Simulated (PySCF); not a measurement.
# C2H10AsNSi: a tour of settings

Which settings matter for C2H10AsNSi (`CC[AsH][SiH2]N`)?

Programs: PySCF 2.14.0, with density-fitted response routines of our own. Each step states its level of theory. These are calculated values for one molecule, in the gas phase or a continuum, unless marked as measured. Atoms are numbered from 0 throughout.

## (1) Starting geometry

15 atoms, charge 0, multiplicity 1; geometry from: GFN2-xTB.

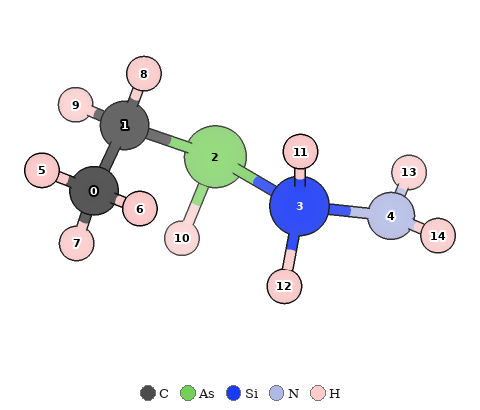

The starting geometry (carbon dark grey, arsenic green, silicon blue, nitrogen light blue, hydrogen pink), atoms numbered.

## (2) Shielding tensors: PBE0/pcSseg-1

The job: settings as JSON, then the geometry in Å.

```
{"job": {"kind": "nmr", "xc": "PBE0", "basis": "pcSseg-1"}, "charge": 0, "multiplicity": 1}
C     -2.001184    -0.639294     0.075281
C     -1.640870     0.797919    -0.272228
As     0.014698     1.020181    -1.349023
Si     1.444828    -0.203595     0.020562
N      3.025957     0.182948    -0.556430
H     -2.951898    -0.683931     0.607445
H     -1.236841    -1.090914     0.705686
H     -2.092008    -1.239294    -0.830390
H     -1.516455     1.382965     0.645301
H     -2.469003     1.256399    -0.823986
H     -0.267189    -0.155350    -2.248636
H      1.225186     0.137149     1.449328
H      1.408568    -1.671925    -0.048146
H      3.227966     1.138544    -0.806033
H      3.823833    -0.223812    -0.096299
```

Level: GIAO PBE0/pcSseg-1 NMR shielding, non-relativistic, gas phase.

Command:

```console
$ OMP_NUM_THREADS=1 python probes_run.py task.json out
```

The driver reads the jobs from task.json and runs them one after another.

What it wrote:

```text
coarse grid: 53944 points
cycle   1  E = -2661.4882957405  dE = -6.258e-01  |g| = 8.085e-01  |ddm| = 3.442e+00
cycle   2  E = -2661.4544328055  dE =  3.386e-02  |g| = 7.684e-01  |ddm| = 9.404e-01
cycle   3  E = -2661.5468522537  dE = -9.242e-02  |g| = 1.598e-01  |ddm| = 6.852e-01
cycle   4  E = -2661.5523907811  dE = -5.539e-03  |g| = 3.123e-02  |ddm| = 1.511e-01
cycle   5  E = -2661.5525223401  dE = -1.316e-04  |g| = 6.643e-03  |ddm| = 2.216e-02
cycle   6  E = -2661.5525317806  dE = -9.440e-06  |g| = 1.815e-03  |ddm| = 8.336e-03
final grid: 112128 points
cycle   7  E = -2661.5525912347  dE =  7.343e-07  |g| = 2.559e-03  |ddm| = 5.222e-03
cycle   8  E = -2661.5525893113  dE =  1.923e-06  |g| = 3.790e-03  |ddm| = 6.004e-03
cycle   9  E = -2661.5525930420  dE = -3.731e-06  |g| = 1.785e-04  |ddm| = 3.414e-03
cycle  10  E = -2661.5525930501  dE = -8.063e-09  |g| = 4.205e-05  |ddm| = 2.470e-04
cycle  11  E = -2661.5525930504  dE = -3.329e-10  |g| = 3.598e-06  |ddm| = 3.653e-05
converged SCF energy = -2661.5525930504

GIAO shielding tensors (ppm)
atom      isotropic    diamagn.    paramagn.     s11        s22        s33       span
  0 C      162.134     248.396     -86.263    144.218    156.189    185.993     41.775
  1 C      169.726     247.747     -78.022    162.949    165.672    180.556     17.608
  2 As    1690.369    2878.707   -1188.338   1472.048   1579.085   2019.973    547.925
  3 Si     378.347     879.222    -500.876    327.613    359.821    447.605    119.992
  4 N      260.833     314.790     -53.957    219.811    254.985    307.702     87.891
  5 H       30.098      28.574       1.524     24.660     26.771     38.864     14.205
  6 H       30.624      31.544      -0.920     25.521     30.966     35.386      9.865
  7 H       30.496      30.600      -0.104     26.186     29.284     36.019      9.833
  8 H       30.316      31.041      -0.725     25.284     28.243     37.422     12.138
  9 H       30.045      29.586       0.459     23.710     28.425     38.001     14.290
 10 H       28.917      30.989      -2.072     22.509     24.851     39.391     16.882
 11 H       26.263      30.186      -3.922     21.614     26.018     31.158      9.544
 12 H       26.260      29.882      -3.622     22.218     25.774     30.787      8.570
 13 H       31.731      30.428       1.303     23.300     30.190     41.703     18.403
 14 H       31.672      28.669       3.003     23.069     27.181     44.766     21.697
```

Wall time 45 s (1 thread of Arm Neoverse N1, shared host); peak memory 0.73 GiB.

Shifts follow as δ = σ(reference) − σ, with reference shieldings (ppm) from runs at the same level and on the same kind of geometry: ¹H TMS 31.72, ¹³C TMS 186.9, ²⁹Si TMS 349.2, ¹⁵N NH3 267.7, ⁷⁵As AsH3 1989. The references are single molecules in the gas phase, so shifts against H2O, NH3, PH3, H3PO4 or CFCl3 are not on the usual liquid scales and can be off by tens of ppm. Shifts against hydride references such as AlH4− lie on their own scale. Atoms listed in one row are averaged.

| atoms | environment | σ (ppm) | δ (ppm) |
| --- | --- | --- | --- |
| C0 | methyl carbon | 162.1 | 24.8 |
| C1 | sp3 CH2 bonded to As | 169.7 | 17.2 |
| H11, H12 | hydrogen on a silicon bonded to As, N | 26.26 | 5.46 |
| H10 | hydrogen on an arsenic bonded to C, Si | 28.92 | 2.80 |
| H8, H9 | hydrogen on an sp3 CH2 bonded to As | 30.18 | 1.54 |
| H5, H6, H7 | hydrogen on a methyl carbon | 30.41 | 1.31 |
| H13, H14 | hydrogen on a nitrogen bonded to Si | 31.70 | 0.02 |
| As2 | arsenic bonded to C, Si, H | 1690 | 298 |
| Si3 | silicon bonded to As, N, 2 H | 378.3 | -29.2 |
| N4 | nitrogen bonded to Si, 2 H | 260.8 | 6.9 |

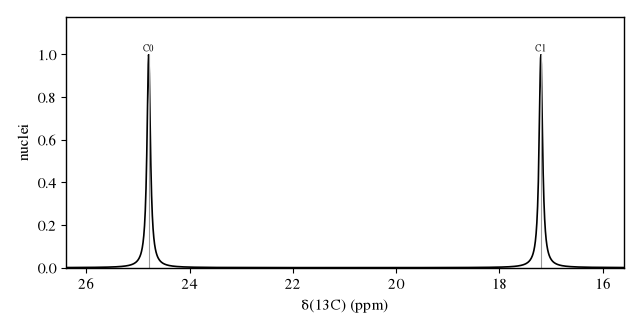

¹³C lines at the computed shifts, without couplings. Lines are broadened to a width of 0.08 ppm (Lorentzian).

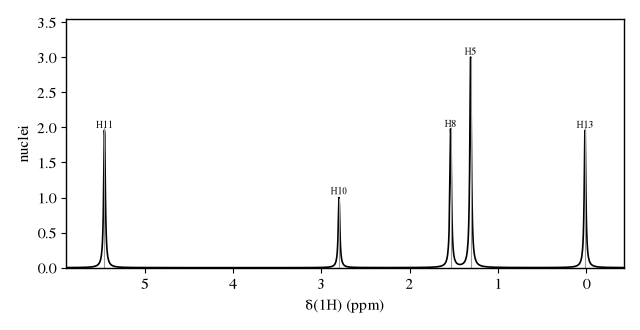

¹H lines at the computed shifts, without couplings. Lines are broadened to a width of 0.02 ppm (Lorentzian).

The run also stored atomic charges by several schemes (e):

| atoms | Mulliken | IAO | Hirshfeld | ESP fit |
| --- | --- | --- | --- | --- |
| C0 | -0.27 | -0.41 | -0.12 | -0.23 |
| C1 | -0.41 | -0.42 | -0.11 | 0.11 |
| As2 | -0.25 | 0.08 | 0.07 | -0.33 |
| Si3 | 0.65 | 0.68 | 0.29 | 0.75 |
| N4 | -0.63 | -0.84 | -0.33 | -0.99 |

IAO charges:

C0 -0.41; C1 -0.42; As2 0.08; Si3 0.68; N4 -0.84; H5 0.14; H6 0.14; H7 0.14; H8 0.15; H9 0.15; H10 -0.03; H11 -0.16; H12 -0.14; H13 0.26; H14 0.26

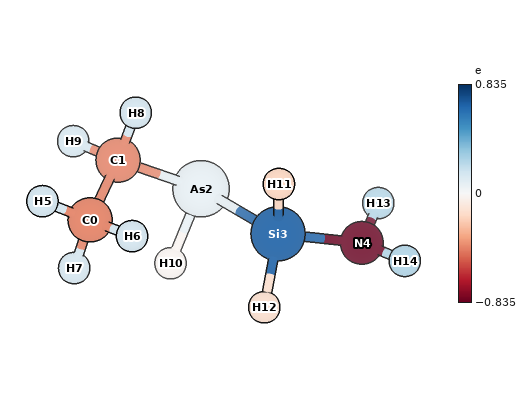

IAO charges, as colours on the atoms.

Mayer bond orders: C0–C1 1.03, C1–As2 1.00, As2–Si3 0.91, Si3–N4 1.03.

The fields below are evaluated on a grid from the run's orbitals.

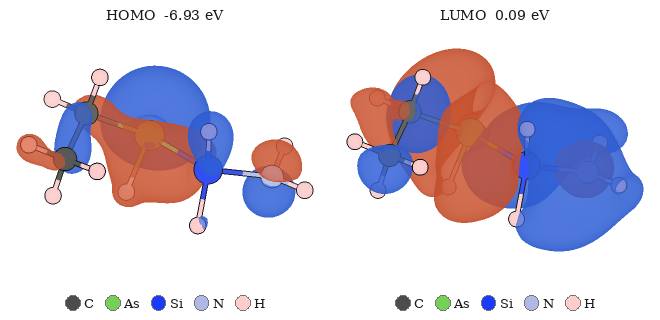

Frontier orbitals at PBE0/pcSseg-1; each surface holds 70 % of the orbital's density, blue and red mark the sign.

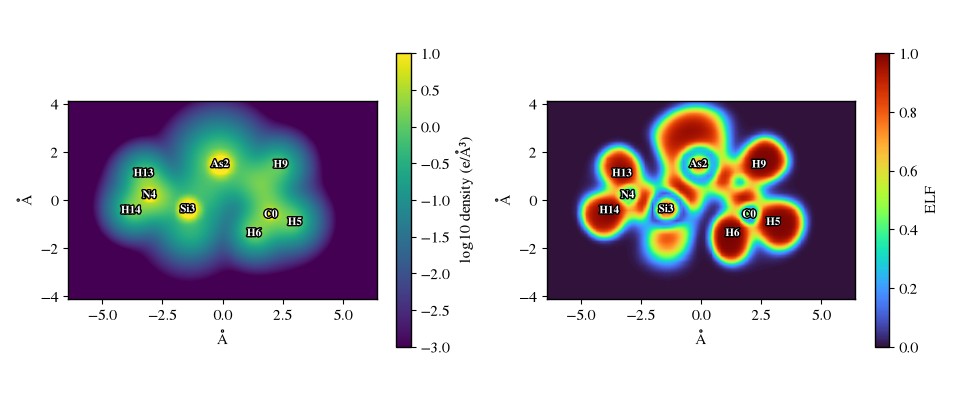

Density (left) and ELF (right) in a plane through or near 9 of the atoms.

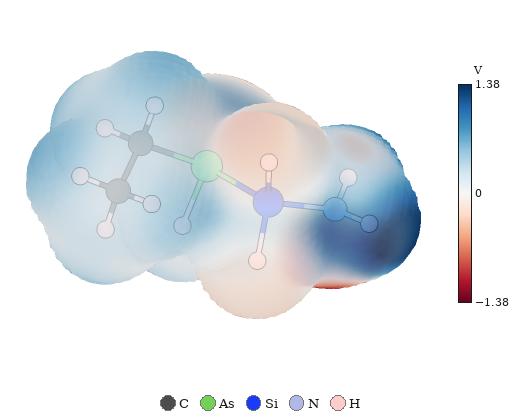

The potential that a unit positive charge feels on the 0.002 e/bohr³ surface, from -1.30 V near N4 to 1.38 V near H14.

## (3) Excited states and response: PBE0/def2-SVPD

Settings changed since step 2:

```diff
@@ -1,2 +1,2 @@
-{"job": {"kind": "nmr", "xc": "PBE0", "basis": "pcSseg-1"}, "charge": 0, "multiplicity": 1}
+{"job": {"kind": "uv", "xc": "PBE0", "basis": "def2-SVPD", "nstates": 6, "ntriplets": 2}, "charge": 0, "multiplicity": 1}
 C     -2.001184    -0.639294     0.075281
```

Method: TDDFT PBE0/def2-SVPD, vertical, gas phase, core orbitals frozen in the response.

What it wrote:

```text
coarse grid: 53944 points
cycle   1  E = -2661.3154179382  dE = -5.671e-01  |g| = 4.713e-01  |ddm| = 4.764e+00
cycle   2  E = -2661.2819605919  dE =  3.346e-02  |g| = 6.026e-01  |ddm| = 1.435e+00
cycle   3  E = -2661.3646936537  dE = -8.273e-02  |g| = 5.981e-02  |ddm| = 7.301e-01
cycle   4  E = -2661.3654828936  dE = -7.892e-04  |g| = 1.800e-02  |ddm| = 1.090e-01
cycle   5  E = -2661.3655542987  dE = -7.141e-05  |g| = 6.700e-03  |ddm| = 2.986e-02
cycle   6  E = -2661.3655657130  dE = -1.141e-05  |g| = 1.645e-03  |ddm| = 1.118e-02
cycle   7  E = -2661.3655664783  dE = -7.653e-07  |g| = 4.264e-04  |ddm| = 2.572e-03
final grid: 112128 points
cycle   8  E = -2661.3656141474  dE = -1.616e-07  |g| = 5.301e-04  |ddm| = 9.530e-03
cycle   9  E = -2661.3656141083  dE =  3.911e-08  |g| = 6.650e-04  |ddm| = 1.605e-03
cycle  10  E = -2661.3656142079  dE = -9.967e-08  |g| = 5.786e-05  |ddm| = 7.879e-04
cycle  11  E = -2661.3656142088  dE = -8.413e-10  |g| = 1.161e-05  |ddm| = 8.924e-05
converged SCF energy = -2661.3656142088

Static polarisability (au): isotropic 93.978, principal 78.711 93.910 109.313

Singlet excitations
state   eV       nm        f      main configurations
  1   5.6771    218.4   0.05727   H->L 0.73, H->L+1 0.20
  2   5.8940    210.4   0.00192   H-1->L 0.56, H->L+1 0.38
  3   6.0323    205.5   0.05269   H->L+1 0.39, H-1->L 0.36, H->L 0.20
  4   6.4678    191.7   0.00393   H-1->L+1 0.94
  5   6.7232    184.4   0.20962   H->L+2 0.78, H->L+3 0.13
  6   6.9545    178.3   0.02081   H->L+3 0.72, H->L+2 0.16

Triplet excitations (Tamm-Dancoff, eV): 4.9157 5.1906
```

Run time: 58 s. Hardware: 1 thread of Arm Neoverse N1, shared host; peak memory 0.84 GiB.

The orbitals next to the gap, with their largest atomic shares:

| orbital | eV | atoms |
| --- | --- | --- |
| HOMO−3 | -9.11 | As2 25 %, H10 18 %, C1 14 % |
| HOMO−2 | -8.45 | As2 31 %, C1 20 %, Si3 16 % |
| HOMO−1 | -7.35 | N4 54 %, Si3 14 %, H11 8 % |
| HOMO | -6.89 | As2 57 %, Si3 13 %, C1 8 % |
| LUMO | -0.12 | Si3 25 %, As2 24 %, C1 8 % |
| LUMO+1 | 0.22 | As2 35 %, Si3 22 %, H10 15 % |
| LUMO+2 | 0.93 | As2 24 %, Si3 16 %, H12 9 % |

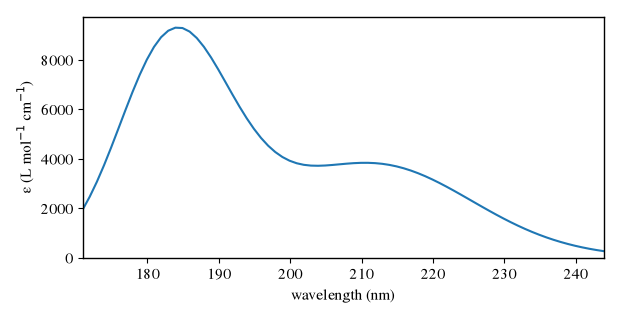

Absorption spectrum: each of the 6 states is a Gaussian band of 0.4 eV half-width at 1/e. Beyond the last state computed it falls off for lack of states.

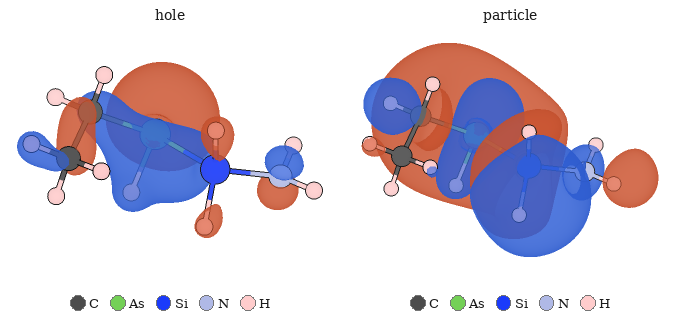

Leading natural transition orbitals of singlet state 5: the electron leaves the hole (left) for the particle orbital (right).

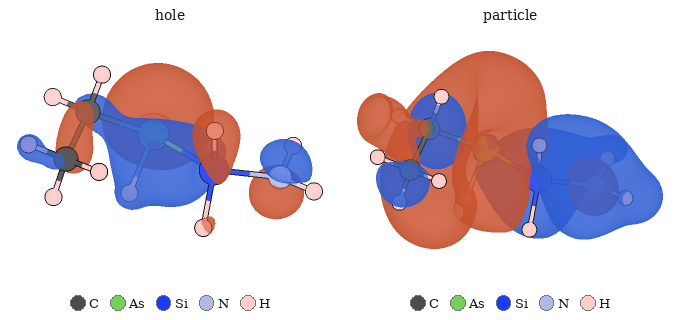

Leading natural transition orbitals of singlet state 1: the electron leaves the hole (left) for the particle orbital (right).

Ground-state properties from the same run:

| property | computed |
| --- | --- |
| dipole moment (D) | 0.86 |
| polarisability (Å³) | 13.93 |
| HOMO–LUMO gap (eV) | 6.77 |
| −ε(HOMO) (eV) | 6.89 |

[end of part 1 of 2]
